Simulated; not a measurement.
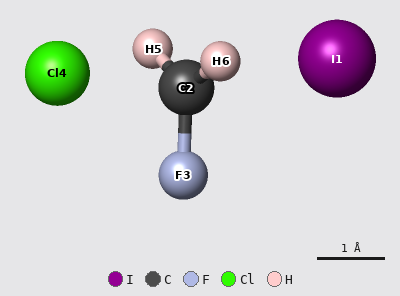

CH2ClFI (charge −1), before the constrained relaxation. A ball-and-stick model, seen at a tilt.

The reaction that was planned forms C2–Cl4 and breaks I1–C2 (atoms numbered from 1 in input order).

The calculation used RKS PBE0-D4/def2-SVPD.

Input
```yaml
crystal:
  periodic: [false, false, false]
  atoms:
    - {symbol: I, position_ang: [-0.622500, -2.478500, 0.546800]}
    - {symbol: C, position_ang: [0.002200, 0.051300, -0.054100]}
    - {symbol: F, position_ang: [-0.282300, 0.014100, -1.335500]}
    - {symbol: Cl, position_ang: [0.677200, 2.248500, -0.000600]}
    - {symbol: H, position_ang: [1.004400, -0.185000, 0.231900]}
    - {symbol: H, position_ang: [-0.779000, 0.349600, 0.611500]}
basis:
  gaussian: {orbitals: def2-SVPD}
total_charge: -1
hamiltonian: {xc: pbe0, dispersion: d4}
relax: {f_tol: 0.08, max_steps: 120, escape_saddle: false, constraints: [{distance: [1, 3]}, {distance: [0, 1]}]}
```

### Where does the constrained relaxation end?

The optimiser took 5 steps. I1 moves most after the best rigid fit: 0.035 Å. By element the largest moves are I 0.035 Å, H 0.034 Å, Cl 0.028 Å, C 0.028 Å, F 0.015 Å. Near-neighbour distances that change, for instance: C2–H5 1.069 → 1.081 Å.

The structure at the end:

```xyz
6

I    -0.6126   -2.4501    0.5649
C     0.0061    0.0725   -0.0713
F    -0.2863    0.0074   -1.3484
Cl    0.6842    2.2675    0.0186
H     1.0035   -0.2182    0.2261
H    -0.7949    0.3209    0.6102
```

The PBE0-D4/def2-SVPD run behind this (6 atoms in its input) took 15 s (wall time) on 4 threads (processor not recorded). The program was a development build.
